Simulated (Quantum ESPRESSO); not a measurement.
# Band gap under strain: 1T-PtTe₂ monolayer

Runs of 1T-PtTe₂ monolayer, by PBE in Quantum ESPRESSO; each point is a run of its own. Spin–orbit coupling is left out.

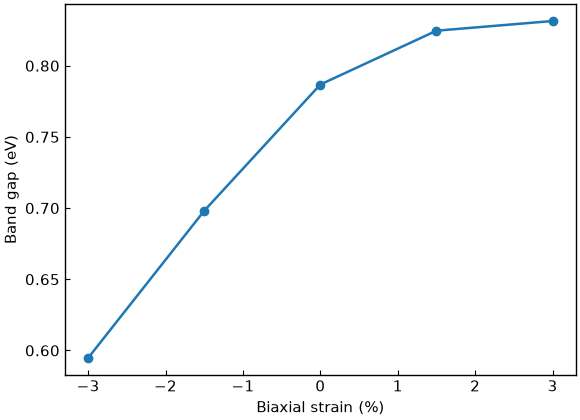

The gap is 0.79 eV in the starting cell, from which the strain counts, 0.59 eV at −3 % and 0.83 eV at +3 %. The gaps are taken between the mesh's k-points, so a finer mesh can make them a little smaller.

Unless a measurement is named, the values are calculated.

Measured cost: 2.6 min on 4 MPI ranks of Arm Neoverse V2, shared host (Quantum ESPRESSO, whole script of 5 runs, PBE, Te2Pt, k-mesh 12×12×1, cutoff 40 Ry).

[This study's Quantum ESPRESSO runs used version 7.5.]
